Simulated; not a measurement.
A series of calculations on SiNH₂Br

Part 1: Relaxation

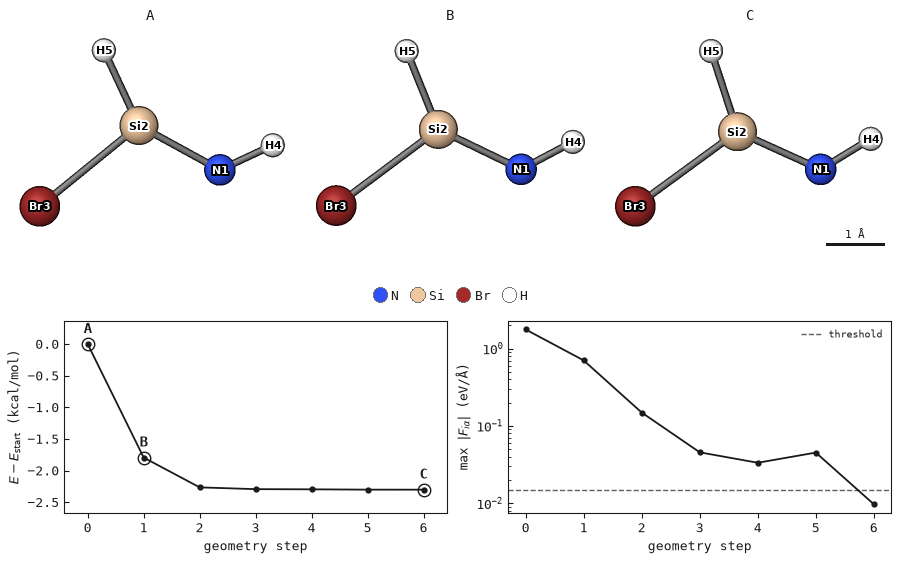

Frames of a relaxation of SiNH2Br, marked on the history of the run. A ball-and-stick model, seen face on.

The run was meant to prepare an end point of a later path (torsion) calculation, from a guessed geometry; whether the relaxed structure still is that end point isn't judged here.

These are results of RKS PBE0/def2-mTZVP, not measurements.

Input
```yaml
crystal:
  periodic: [false, false, false]
  atoms:
    - { symbol: "N", position_ang: [-0.63087, -1.072, 0.07211] }
    - { symbol: Si, position_ang: [0.26076, 0.26329, 0.01983] }
    - { symbol: Br, position_ang: [-0.86229, 1.96516, -0.83604] }
    - { symbol: H, position_ang: [-0.33391, -1.97, 0.4191] }
    - { symbol: H, position_ang: [1.56631, 0.81355, 0.325] }
basis:
  gaussian: { orbitals: def2-mTZVP }
hamiltonian:
  xc: pbe0
relax:
  f_tol: 0.015
  max_steps: 40
output:
  orbitals: {}
```

Launched with:
```bash
dft run input.yaml --threads 1 --pin off --max-ram 2048MiB --backend cpu --events-out ev --progress --plain --runs-dir out
```

Q: Describe the path.

A: The largest move after the best rigid fit is that of H5, 0.13 Å. Largest moves by element: H 0.13 Å, Si 0.11 Å, Br 0.08 Å, N 0.01 Å. Near-neighbour distances that change, for instance: Si2–H5 1.449 → 1.483 Å, Si2–Br3 2.211 → 2.187 Å, N1–Si2 1.606 → 1.587 Å, N1–H4 1.007 → 1.013 Å. Bond angles that change, for instance: N1–Si2–H5 144.0° → 132.8°, N1–Si2–Br3 111.7° → 119.1°, Br3–Si2–H5 104.3° → 108.1°. After 6 geometry steps the energy has fallen by 2.30 kcal/mol. The largest force component goes from 1.8 to 0.0097 eV/Å. From step 0 to 1: Si2 moves most (0.07 Å), energy −1.79 kcal/mol. From step 1 to 6: H5 moves most (0.08 Å), energy −0.51 kcal/mol.

Part 2: Relaxation

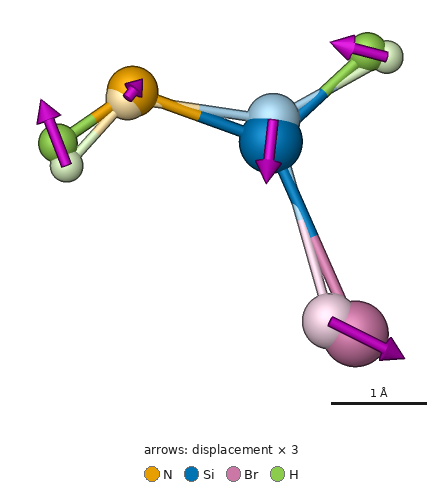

This is a relaxation of SiNH$_{2}$Br. The starting structure is drawn faded, the final one solid; purple arrows show the displacements, 3 times their true length. The two geometries are superimposed by the best rigid fit.

The picture is a ball-and-stick view, seen at a tilt.

The run was meant to prepare an end point of a later path (torsion) calculation, from a guessed geometry; whether the relaxed structure still is that end point isn't judged here.

Method: RKS PBE0/def2-mTZVP.

The input:
```yaml
crystal:
  periodic: [false, false, false]
  atoms:
    - { symbol: "N", position_ang: [-0.63087, -1.072, 0.07211] }
    - { symbol: Si, position_ang: [0.26076, 0.26329, 0.01983] }
    - { symbol: Br, position_ang: [2.29308, -0.07688, 0.82239] }
    - { symbol: H, position_ang: [-0.33391, -1.97, 0.4191] }
    - { symbol: H, position_ang: [0.25625, 1.66145, -0.36163] }
basis:
  gaussian: { orbitals: def2-mTZVP }
hamiltonian:
  xc: pbe0
relax:
  f_tol: 0.015
  max_steps: 40
```

Launched with:
```bash
dft run input.yaml --threads 1 --pin off --max-ram 2048MiB --backend cpu --events-out ev --progress --plain --runs-dir out
```

**What happened in the run?**

The largest move after the best rigid fit is that of Br3, 0.30 Å. By element the largest moves are Br 0.30 Å, H 0.25 Å, Si 0.23 Å, N 0.09 Å. Among the contacts that change: N1–Si2 1.606 → 1.584 Å, Si2–H5 1.449 → 1.469 Å, N1–H4 1.007 → 1.012 Å. Among the angles between lasting bonds that change: N1–Si2–H5 144.0° → 119.5°, N1–Si2–Br3 111.7° → 131.5°, Br3–Si2–H5 104.3° → 109.0°. The energy falls by 0.465 eV in 5 accepted moves (6 points after the start). The largest force component goes from 2.5 to 0.0055 eV/Å. The line search rejected the trial step at point 3 of the run, counted from 0. Cost: 24 s on 1 thread of Arm Neoverse V1, with other jobs on the host, peak memory 0.16 GiB.

Part 3: Path

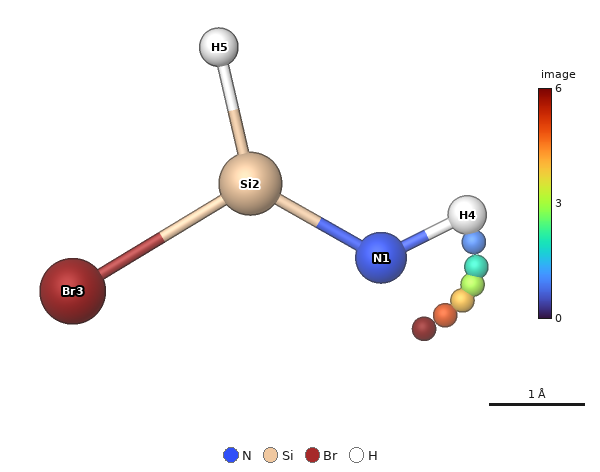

A search for the minimum-energy path of SiNH$_{2}$Br by the nudged elastic band. Images are numbered from 0 (start) to 6 (end). The start is drawn whole; smaller spheres mark the moving atoms (H) in the later images, joined by lines and coloured by the number of the image. A ball-and-stick model, seen face on.

Computed with RKS PBE0/def2-mTZVP.

Input
```yaml
crystal:
  periodic: [false, false, false]
  atoms:
    - { symbol: "N", position_ang: [-0.624259, -1.084741, 0.077321] }
    - { symbol: Si, position_ang: [0.162382, 0.290514, -0.02246] }
    - { symbol: Br, position_ang: [-0.853727, 2.039554, -0.852977] }
    - { symbol: H, position_ang: [-0.224701, -1.937968, 0.44913] }
    - { symbol: H, position_ang: [1.540305, 0.692642, 0.348986] }
basis:
  gaussian: { orbitals: def2-mTZVP }
hamiltonian:
  xc: pbe0
neb:
  order_check: false
  images: 5
  f_tol: 0.03
  max_iterations: 60
  final_atoms:
    - { symbol: "N", position_ang: [-0.01705074, -1.24416167, 0.33265081] }
    - { symbol: Si, position_ang: [0.27952621, 0.28014642, 0.0212801] }
    - { symbol: Br, position_ang: [-0.98497502, 1.87207559, -0.85318445] }
    - { symbol: H, position_ang: [-0.88008917, -1.7456921, 0.1680524] }
    - { symbol: H, position_ang: [1.60258872, 0.83763277, 0.33120114] }
  initial_path:
    images:
      - { positions_ang: [[-0.624259, -1.084741, 0.077321], [0.162382, 0.290514, -0.02246], [-0.853727, 2.039554, -0.852977], [-0.224701, -1.937968, 0.44913], [1.540305, 0.692642, 0.348986]] }
      - { positions_ang: [[-0.50546389, -1.13594174, -0.00142654], [0.24471247, 0.26507865, -0.0311774], [-0.89627486, 1.96503448, -0.79308424], [-0.41125953, -1.86143872, 0.48849325], [1.56828581, 0.76726834, 0.33719493]] }
      - { positions_ang: [[-0.38666877, -1.18714248, -0.08017407], [0.32704294, 0.2396433, -0.03989481], [-0.93882271, 1.89051495, -0.73319148], [-0.59781807, -1.78490945, 0.5278565], [1.59626661, 0.84189467, 0.32540386]] }
      - { positions_ang: [[-0.26787366, -1.23834322, -0.15892161], [0.40937341, 0.21420795, -0.04861221], [-0.98137057, 1.81599543, -0.67329872], [-0.7843766, -1.70838017, 0.56721975], [1.62424742, 0.91652101, 0.31361279]] }
      - { positions_ang: [[-0.18426602, -1.2402827, 0.00493586], [0.36609101, 0.23618744, -0.02531477], [-0.98257205, 1.83468882, -0.73326063], [-0.81628079, -1.72081748, 0.43416397], [1.61702785, 0.89022493, 0.31947557]] }
      - { positions_ang: [[-0.10065838, -1.24222219, 0.16879334], [0.32280861, 0.25816693, -0.00201734], [-0.98377353, 1.8533822, -0.79322254], [-0.84818498, -1.73325479, 0.30110818], [1.60980829, 0.86392885, 0.32533836]] }
      - { positions_ang: [[-0.01705074, -1.24416167, 0.33265081], [0.27952621, 0.28014642, 0.0212801], [-0.98497502, 1.87207559, -0.85318445], [-0.88008917, -1.7456921, 0.1680524], [1.60258872, 0.83763277, 0.33120114]] }
```

Command:
```bash
dft run input.yaml --threads 1 --pin off --max-ram 2048MiB --backend cpu --events-out ev --progress --plain --runs-dir out
```

Describe the path and its energy.

The motion is an in-plane inversion: the angle Si2–N1–H4 opens from 124° to 174° on the way and closes on the other side (127° at the end). No bond forms or breaks between the ends. Among the angles between lasting bonds that change up to the highest image: Si2–N1–H4 123.9° → 164.8°, N1–Si2–Br3 119.1° → 123.8°. Forward barrier 0.080 eV, backward barrier 0.242 eV, with image 2 at the top; the reaction energy is −0.161 eV. The band is converged. At the top, the vibrational analysis gives one imaginary mode (433i cm⁻¹), as a transition state must have.

The run took 2.6 min on 1 thread of Arm Neoverse V1 (shared host), peak memory 0.16 GiB.
